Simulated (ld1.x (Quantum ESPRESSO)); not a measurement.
**A TM potential for molybdenum, from input to tests**

Task: generate the file, and judge it by its errors in other configurations, its logarithmic derivatives, its ghosts and its cutoff.

Method: ld1.x (Quantum ESPRESSO) 7.5, PBE, scalar-relativistic.

### 1 The atom and the settings

The settings as typed:

```json
{
 "element": "molybdenum (Mo, Z = 42)",
 "type": "norm-conserving Troullier–Martins (Kleinman–Bylander form)",
 "frozen core": "[Ar] 3d10 4s2",
 "valence charge": "12",
 "reference configuration": "4p6 4d4 5s0 5p0 (charge +2)",
 "partial waves": "5s (bound, empty): rc 2.00 bohr; 4p (bound): rc 1.60 bohr; 4d (bound): rc 2.10 bohr",
 "local potential": "all-electron potential smoothed inside 1.80 bohr (lloc = -1)",
 "core correction": "not asked for"
}
```

The nodes and maxima of the atom's own shells, from an earlier all-electron run, set the scale for the radii.

All-electron outer shells of the reference configuration (PBE, scalar-relativistic, ld1.x):

```json
{"shell": "4s", "level (eV)": "-82.75", "outermost node (bohr)": "0.51", "outermost maximum (bohr)": "0.99"}
{"shell": "4p", "level (eV)": "-56.75", "outermost node (bohr)": "0.52", "outermost maximum (bohr)": "1.06"}
{"shell": "4d", "level (eV)": "-20.83", "outermost node (bohr)": "0.53", "outermost maximum (bohr)": "1.35"}
{"shell": "5s", "level (eV)": "-17.70", "outermost node (bohr)": "1.32", "outermost maximum (bohr)": "2.62"}
{"shell": "5p", "level (eV)": "-12.69", "outermost node (bohr)": "1.49", "outermost maximum (bohr)": "3.12"}
{"shell": "4f", "level (eV)": "-4.24", "outermost node (bohr)": "–", "outermost maximum (bohr)": "5.41"}
```

### 2 The generation run

Mo.in

```
 &input
   title='Mo', zed=42., rel=1, dft='PBE', iswitch=3,
   config='[Kr] 4d4 5s0 5p0',
   nld=3, rlderiv=2.30, eminld=-6.0, emaxld=5.0, deld=0.02
 /
 &inputp
   pseudotype=2, tm=.true., lloc=-1, rcloc=1.80,
   nlcc=.false.,
   file_pseudopw='Mo.UPF', file_wfcaegen='ae.wfc', file_wfcncgen='nc.wfc', file_beta='beta', file_chi='chi'
 /
3
5S  1  0   0.00   0.00  2.00  2.00  0.0
4P  2  1   6.00   0.00  1.60  1.60  0.0
4D  3  2   4.00   0.00  2.10  2.10  0.0
 &test
   configts(1)='4p6 4d4 5s0 5p0'
 /
```

Started as:

```
$ ld1.x < Mo.in > Mo.out
```

The output, Mo.out (without the banner and most projector matrices):

```text
     Program LD1 v.7.5
     --------------------------- All-electron run ----------------------------

     Mo
     scalar relativistic calculation

     atomic number is 42.00
     dft =PBE   lsd =0 sic =0 latt =0  beta=0.20 tr2=1.0E-14
     Exchange-correlation= PBE
                           (   1   4   3   4   0   0   0)
     mesh =1229 r(mesh) = 100.71859 a.u. xmin = -7.00 dx = 0.01250
     1 Ry =  13.60569312 eV, c = 137.03599908

     n l     nl                  e(Ry)          e(Ha)          e(eV)
     1 0     1S 1( 2.00)     -1458.3103      -729.1551    -19841.3217
     2 0     2S 1( 2.00)      -207.1396      -103.5698     -2818.2777
     2 1     2P 1( 6.00)      -185.3204       -92.6602     -2521.4128
     3 0     3S 1( 2.00)       -36.3926       -18.1963      -495.1468
     3 1     3P 1( 6.00)       -29.2420       -14.6210      -397.8575
     4 0     4S 1( 2.00)        -6.0823        -3.0411       -82.7536
     4 1     4P 1( 6.00)        -4.1711        -2.0855       -56.7504
     3 2     3D 1(10.00)       -17.6100        -8.8050      -239.5959
     4 2     4D 1( 4.00)        -1.5307        -0.7654       -20.8268
     5 0     5S 1( 0.00)        -1.3012        -0.6506       -17.7032
     5 1     5P 1( 0.00)        -0.9326        -0.4663       -12.6891

     final scf error:  3.6E-15 reached in  20 iterations

     Etot =   -8095.600994 Ry,   -4047.800497 Ha, -110146.262764 eV

     Ekin =    8347.385438 Ry,    4173.692719 Ha,  113571.964653 eV
     Encl =  -19456.760280 Ry,   -9728.380140 Ha, -264722.709542 eV
     Eh   =    3259.717197 Ry,    1629.858598 Ha,   44350.711844 eV
     Exc  =    -245.943348 Ry,    -122.971674 Ha,   -3346.229719 eV

     normalization and overlap integrals

     s(1S/1S) =  1.000000  <r> =   0.0352  <r2> =    0.0017  r(max) =   0.0229
     s(2S/2S) =  1.000000  <r> =   0.1537  <r2> =    0.0279  r(max) =   0.1303
     s(2P/2P) =  1.000000  <r> =   0.1340  <r2> =    0.0219  r(max) =   0.1041
     s(3S/3S) =  1.000000  <r> =   0.4289  <r2> =    0.2107  r(max) =   0.3819
     s(3P/3P) =  1.000000  <r> =   0.4306  <r2> =    0.2158  r(max) =   0.3771
     s(4S/4S) =  1.000000  <r> =   1.1039  <r2> =    1.3807  r(max) =   0.9874
     s(4P/4P) =  1.000000  <r> =   1.2273  <r2> =    1.7244  r(max) =   1.0643
     s(3D/3D) =  1.000000  <r> =   0.4152  <r2> =    0.2074  r(max) =   0.3246
     s(4D/4D) =  1.000000  <r> =   1.7260  <r2> =    3.5558  r(max) =   1.3496
     s(5S/5S) =  1.000000  <r> =   2.9399  <r2> =    9.7052  r(max) =   2.6178
     s(5P/5P) =  1.000000  <r> =   3.5242  <r2> =   13.9584  r(max) =   3.1184

     ------------------------ End of All-electron run ------------------------

     --------------------- Generating NC pseudopotential ---------------------

      Generating local potential from pseudized AE potential:
      Matching radius rcloc =   1.8000

      Local pseudo, rcloc= 1.799 Estimated cut-off energy=     7.32 Ry

      Wfc   5S  rcut= 1.988  Using Troullier-Martins method

      Wfc   4P  rcut= 1.588  Using Troullier-Martins method

      Wfc   4D  rcut= 2.090  Using Troullier-Martins method

     ------------------- End of pseudopotential generation -------------------

     [... the all-electron block is printed once more ...]


     Computing logarithmic derivative in   2.29584
     Computing logarithmic derivative in   2.29584
     Computing the partial wave expansion
     R is outside the sphere for l=    0 j= 0.00
     R is outside the sphere for l=    1 j= 0.00
     R is outside the sphere for l=    2 j= 0.00

     ---------------------- Testing the pseudopotential ----------------------

     Mo
     scalar relativistic calculation

     atomic number is 42.00   valence charge is 12.00
     dft =PBE   lsd =0 sic =0 latt =0  beta=0.20 tr2=1.0E-14
     mesh =1229 r(mesh) = 100.71859 xmin = -7.00 dx = 0.01250

     n l     nl             e AE (Ry)        e PS (Ry)    De AE-PS (Ry)
     2 1     4P   1( 6.00)       -4.17108       -4.17109        0.00001
     3 2     4D   1( 4.00)       -1.53074       -1.53074        0.00000
     1 0     5S   1( 0.00)       -1.30116       -1.30116       -0.00000
     3 1     5P   1( 0.00)       -0.93263       -1.05957        0.12694  !

     eps = 4.5E-16  iter =  6

     Etot =   -8095.600994 Ry,   -4047.800497 Ha, -110146.262764 eV
     Etotps =   -91.415124 Ry,     -45.707562 Ha,   -1243.766130 eV

     Ekin =      39.032736 Ry,      19.516368 Ha,     531.067423 eV
     Encl =    -180.378468 Ry,     -90.189234 Ha,   -2454.174083 eV
     Ehrt =      63.500187 Ry,      31.750093 Ha,     863.964056 eV
     Ecxc =     -10.886869 Ry,      -5.443434 Ha,    -148.123395 eV
     Epseu=      -2.682710 Ry,      -1.341355 Ha,     -36.500132 eV

     ---------------------- End of pseudopotential test ----------------------
```

It took 6.6 s on 1 thread, shared host. This counts the later configuration tests of the new file too.

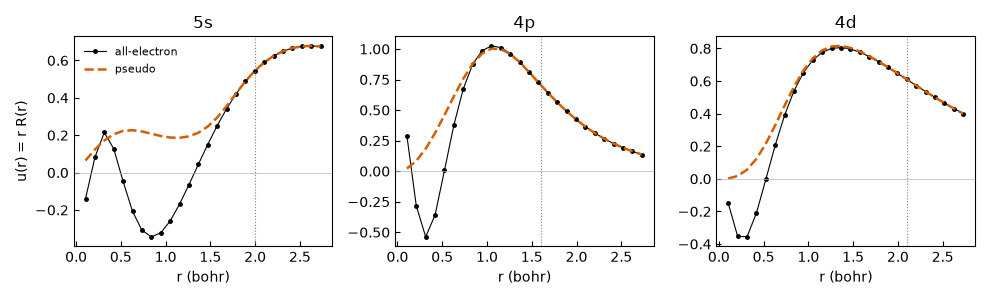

All-electron and pseudo partial waves (5s, 4p, 4d), with the matching radii dotted. The curves join 26 sampled radii, too few to resolve the innermost nodes.

(Part 1 of 2 ends here.)
